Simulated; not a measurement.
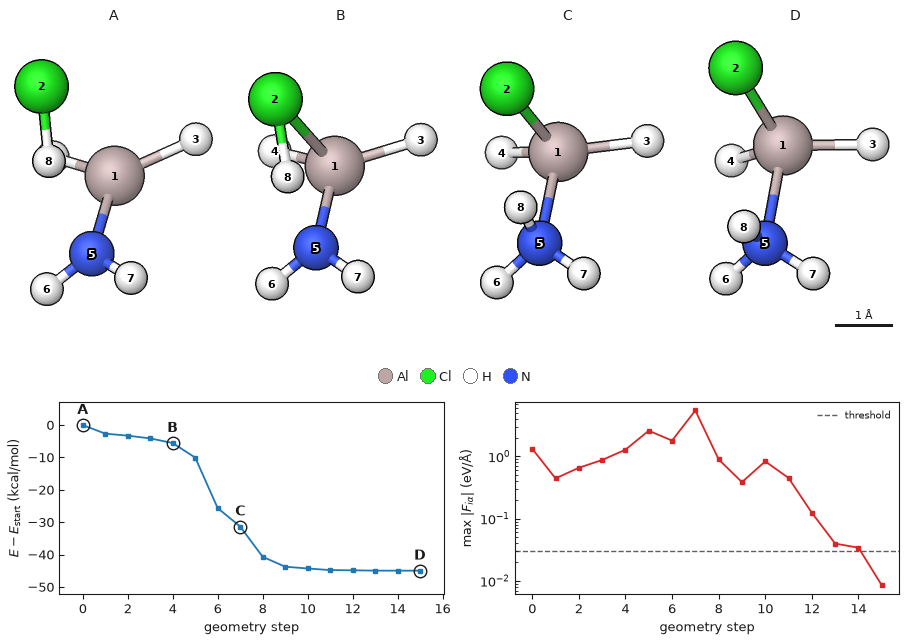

Frames of a relaxation of AlNH$_{5}$Cl, marked on the history of the run. Style: ball-and-stick. Shown from a free direction.

The run was meant to prepare an end point of a later path (reaction) calculation, from a guessed geometry; whether the relaxed structure still is that end point isn't judged here.

Level of theory: RKS B3LYP/def2-SVP.

Input
```yaml
crystal:
  periodic: [false, false, false]
  atoms:
    - { symbol: Al, position_ang: [0.06883, -0.496493, -0.346469] }
    - { symbol: Cl, position_ang: [-0.132315, 0.17971, 3.008054] }
    - { symbol: H, position_ang: [1.450504, 0.231948, -0.569791] }
    - { symbol: H, position_ang: [-1.344013, -0.001192, -0.846969] }
    - { symbol: "N", position_ang: [0.118994, -2.172949, 0.493786] }
    - { symbol: H, position_ang: [-0.666947, -2.819741, 0.492375] }
    - { symbol: H, position_ang: [0.98205, -2.67899, 0.67843] }
    - { symbol: H, position_ang: [-0.089902, -1.024794, 2.419485] }
basis:
  gaussian: { orbitals: def2-SVP }
hamiltonian:
  xc: b3lyp
relax:
  f_tol: 0.03
  max_steps: 50
output:
  orbitals: {}
```

Launched with:
```bash
dft run input.yaml --threads 1 --pin off --max-ram 2048MiB --backend cpu --events-out ev --progress --plain --runs-dir out
```

Describe the path.

The atom that moves furthest after the best rigid fit is H8 (1.19 Å). By element the largest moves are H 1.19 Å, Cl 0.97 Å, Al 0.71 Å, N 0.39 Å. Near-neighbour distances that change, for instance: Cl2–H8 1.341 → 2.863 Å, Al1–Cl2 3.428 → 2.170 Å, N5–H8 2.252 → 1.025 Å, Al1–N5 1.876 → 2.077 Å. New bonds form, among them: Al1–Cl2 (3.43 → 2.17 Å), N5–H8 (2.25 → 1.02 Å). Bonds break, among them: Cl2–H8 (1.34 → 2.86 Å). Bond angles that change, for instance: H3–Al1–N5 116.9° → 101.4°, H4–Al1–N5 116.5° → 101.6°, Al1–N5–H6 123.1° → 113.1°. Over 15 geometry steps the energy falls by 45.0 kcal/mol. The largest force component goes from 1.3 to 0.0085 eV/Å. The run took 39 s on 1 thread of Arm Neoverse V2 (shared host), peak memory 0.15 GiB. From step 0 to 4: Cl2 moves most (0.58 Å), energy −5.56 kcal/mol. From step 4 to 7: H8 moves most (0.57 Å), energy −25.8 kcal/mol. From step 7 to 15: H8 moves most (0.49 Å), energy −13.6 kcal/mol.

Limits of the set-up: the start holds two separate molecules, 2.3 Å apart at their closest, whose relative position is a soft coordinate and is computed without a dispersion correction.
